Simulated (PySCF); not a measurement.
**C₃H₈SSi: a changed input and its effect**

System: C₃H₈SSi.
Method of run A: GIAO PBE0/pcSseg-1 NMR shielding, non-relativistic, gas phase (PySCF 2.14.0).

The geometry comes from this level: GFN2-xTB, NEB image 2 of 0 to 8. Text and figures count atoms from 1; the logs count them from 0 in places.

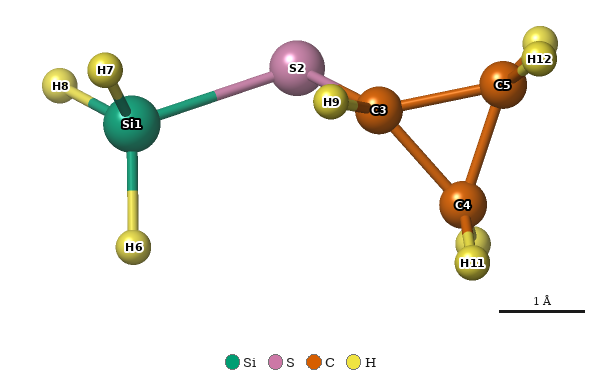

**Figure 1.** The structure (ball-and-stick view, seen at a tilt; atoms are numbered from 1 in the order of the input).

**Input, run A**
```
{"job": {"kind": "nmr", "xc": "PBE0", "basis": "pcSseg-1", "pop": false}, "charge": 0, "multiplicity": 1}
Si    -2.465300     0.284100     0.406800
S     -0.663900     1.296300    -0.153500
C      0.550000    -0.001000     0.178700
C      1.265900    -0.653500    -0.960800
C      1.998700     0.283700    -0.049600
H     -2.654700    -0.867700    -0.468700
H     -2.314200    -0.166100     1.788600
H     -3.480500     1.307200     0.249700
H      0.274600    -0.598500     1.036800
H      1.039100    -0.304700    -1.957200
H      1.472300    -1.712300    -0.898500
H      2.706100    -0.122700     0.658900
H      2.267700     1.255800    -0.432600
```

The first line tells a small driver script what to run in PySCF; the rest is the geometry in Å.

Command:
```bash
OMP_NUM_THREADS=1 python <driver script> task.json out
```

Hardware: 1 CPU thread, shared host.

**Output (run A)**
```
coarse grid: 11472 points
cycle   1  E = -806.2865958195  dE =  4.904e-01  |g| = 2.916e-01  |ddm| = 3.221e+00
cycle   2  E = -806.2846086283  dE =  1.987e-03  |g| = 3.187e-01  |ddm| = 6.963e-01
cycle   3  E = -806.3116726233  dE = -2.706e-02  |g| = 2.978e-02  |ddm| = 3.795e-01
cycle   4  E = -806.3118423661  dE = -1.697e-04  |g| = 1.467e-02  |ddm| = 5.297e-02
cycle   5  E = -806.3118955241  dE = -5.316e-05  |g| = 4.800e-03  |ddm| = 2.172e-02
cycle   6  E = -806.3119005961  dE = -5.072e-06  |g| = 1.238e-03  |ddm| = 5.268e-03
final grid: 100272 points
cycle   7  E = -806.3434105847  dE = -2.222e-05  |g| = 7.279e-03  |ddm| = 2.374e-02
cycle   8  E = -806.3434020956  dE =  8.489e-06  |g| = 9.254e-03  |ddm| = 1.525e-02
cycle   9  E = -806.3434235556  dE = -2.146e-05  |g| = 5.573e-04  |ddm| = 9.174e-03
cycle  10  E = -806.3434236285  dE = -7.297e-08  |g| = 2.055e-04  |ddm| = 8.743e-04
cycle  11  E = -806.3434236389  dE = -1.039e-08  |g| = 4.020e-05  |ddm| = 2.151e-04
cycle  12  E = -806.3434236393  dE = -3.888e-10  |g| = 7.138e-06  |ddm| = 5.139e-05
converged SCF energy = -806.3434236393

GIAO shielding tensors (ppm)
atom      isotropic    diamagn.    paramagn.     s11        s22        s33       span
  0 Si     403.672     879.611    -475.939    356.349    395.773    458.892    102.543
  1 S      657.087    1058.272    -401.185    486.958    551.564    932.738    445.780
  2 C      168.350     251.302     -82.952    137.977    149.090    217.981     80.004
  3 C      174.674     252.509     -77.835    136.153    174.922    212.946     76.793
  4 C      178.014     253.631     -75.617    145.278    176.761    212.003     66.725
  5 H       26.934      29.325      -2.391     22.578     25.490     32.735     10.157
  6 H       27.070      29.263      -2.193     23.029     25.476     32.703      9.674
  7 H       27.188      28.634      -1.447     23.645     24.526     33.392      9.747
  8 H       30.381      33.168      -2.787     22.270     29.470     39.402     17.133
  9 H       31.242      31.413      -0.171     25.847     28.843     39.037     13.191
 10 H       30.792      31.179      -0.387     25.230     26.240     40.907     15.677
 11 H       30.855      30.754       0.101     24.811     26.466     41.289     16.478
 12 H       31.125      31.270      -0.145     25.256     28.817     39.301     14.046
```

The input of run B differs as follows (lines with − go, lines with + come):
```diff
-Si    -2.465300     0.284100     0.406800
-S     -0.663900     1.296300    -0.153500
-C      0.550000    -0.001000     0.178700
-C      1.265900    -0.653500    -0.960800
-C      1.998700     0.283700    -0.049600
-H     -2.654700    -0.867700    -0.468700
-H     -2.314200    -0.166100     1.788600
-H     -3.480500     1.307200     0.249700
-H      0.274600    -0.598500     1.036800
-H      1.039100    -0.304700    -1.957200
-H      1.472300    -1.712300    -0.898500
-H      2.706100    -0.122700     0.658900
-H      2.267700     1.255800    -0.432600
+Si    -2.357700     0.251400     0.244600
+S     -0.565400     1.421500     0.304600
+C      0.650200     0.097200     0.444700
+C      1.023600    -0.692600    -0.769600
+C      1.990100     0.292700    -0.187600
+H     -2.303300    -0.613300    -0.929600
+H     -2.406700    -0.557500     1.458300
+H     -3.408800     1.248700     0.174200
+H      0.593200    -0.404400     1.401000
+H      0.547000    -0.435200    -1.703400
+H      1.217800    -1.748500    -0.651100
+H      2.860100    -0.072800     0.337400
+H      2.155600     1.213300    -0.725100
```

Predict how the results change.

With the same method and basis, run B lies 1.4 kcal/mol lower. The HOMO goes from −6.62 to −6.80 eV. The LUMO goes from 0.23 to 0.33 eV. The dipole moment goes from 1.61 to 1.69 D. Of all shieldings, the largest change is that of S2, by −17.1 ppm. The number of SCF iterations is the same.

**Output (run B)**
```
coarse grid: 11472 points
cycle   1  E = -806.2897321239  dE =  4.945e-01  |g| = 2.868e-01  |ddm| = 3.215e+00
cycle   2  E = -806.2885655470  dE =  1.167e-03  |g| = 3.096e-01  |ddm| = 6.724e-01
cycle   3  E = -806.3141111324  dE = -2.555e-02  |g| = 2.909e-02  |ddm| = 3.573e-01
cycle   4  E = -806.3142640669  dE = -1.529e-04  |g| = 1.551e-02  |ddm| = 5.378e-02
cycle   5  E = -806.3143240219  dE = -5.996e-05  |g| = 4.458e-03  |ddm| = 2.203e-02
cycle   6  E = -806.3143282889  dE = -4.267e-06  |g| = 1.222e-03  |ddm| = 4.962e-03
final grid: 100272 points
cycle   7  E = -806.3456574533  dE = -2.500e-05  |g| = 7.072e-03  |ddm| = 2.412e-02
cycle   8  E = -806.3456493356  dE =  8.118e-06  |g| = 9.011e-03  |ddm| = 1.514e-02
cycle   9  E = -806.3456697209  dE = -2.039e-05  |g| = 5.164e-04  |ddm| = 9.078e-03
cycle  10  E = -806.3456697788  dE = -5.792e-08  |g| = 2.210e-04  |ddm| = 8.423e-04
cycle  11  E = -806.3456697910  dE = -1.213e-08  |g| = 3.915e-05  |ddm| = 2.354e-04
cycle  12  E = -806.3456697913  dE = -3.699e-10  |g| = 8.167e-06  |ddm| = 5.072e-05
converged SCF energy = -806.3456697913

GIAO shielding tensors (ppm)
atom      isotropic    diamagn.    paramagn.     s11        s22        s33       span
  0 Si     406.778     879.763    -472.985    360.772    401.419    458.143     97.371
  1 S      640.033    1058.113    -418.080    449.563    561.181    909.354    459.791
  2 C      170.554     252.351     -81.796    140.486    151.947    219.230     78.745
  3 C      175.349     251.649     -76.299    134.804    176.415    214.829     80.025
  4 C      176.533     254.185     -77.652    143.623    175.148    210.828     67.205
  5 H       27.095      29.717      -2.621     22.823     26.145     32.318      9.494
  6 H       27.143      29.361      -2.218     23.301     25.194     32.934      9.633
  7 H       27.279      28.765      -1.486     23.673     24.618     33.546      9.873
  8 H       29.984      32.439      -2.456     21.974     28.192     39.784     17.810
  9 H       31.327      31.563      -0.236     26.205     28.797     38.978     12.773
 10 H       30.904      31.174      -0.269     25.468     26.083     41.163     15.696
 11 H       30.832      30.606       0.226     24.794     26.259     41.444     16.650
 12 H       31.042      31.317      -0.275     24.884     28.941     39.301     14.417
```

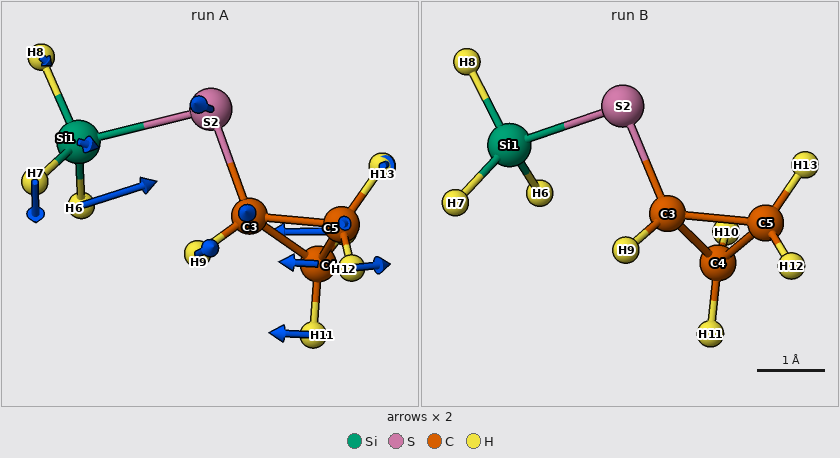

**Figure 2.** The two input geometries at one scale (ball-and-stick view, seen at a tilt). The blue arrows on the first give the shifts of the atoms after the best rigid fit, magnified 2 times. The largest move after the best rigid fit is that of H6, 0.63 Å. By element the largest moves are H 0.63 Å, S 0.49 Å, C 0.31 Å, Si 0.20 Å. Among the contacts that change: S2–C3 1.807 → 1.803 Å.

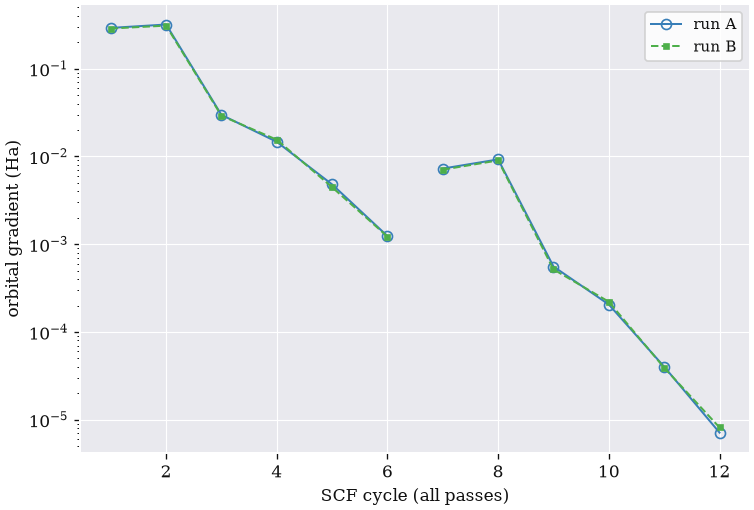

**Figure 3.** Convergence of the two runs: orbital gradient against the SCF cycle. A break in a curve parts two SCF passes (coarse and final grid). Run A takes 12 cycles in all, and run B takes 12.

**The two runs side by side**

```csv
quantity,run A,run B
outcome,converged,converged
total energy (hartree),−806.343424,−806.345670
HOMO (eV),−6.62,−6.80
LUMO (eV),0.23,0.33
dipole moment (D),1.61,1.69
shielding of Si1 (ppm),403.7,406.8
shielding of S2 (ppm),657.1,640.0
shielding of C3 (ppm),168.3,170.6
shielding of C4 (ppm),174.7,175.3
shielding of C5 (ppm),178.0,176.5
shielding of H6 (ppm),26.9,27.1
shielding of H9 (ppm),30.4,30.0
SCF iterations,12,12
basis functions,139,139
wall time (shared host),33 s,36 s
```

Hardware used for the timed runs behind this: one thread of Intel Xeon at 2.5 GHz. The machines were shared with other jobs.
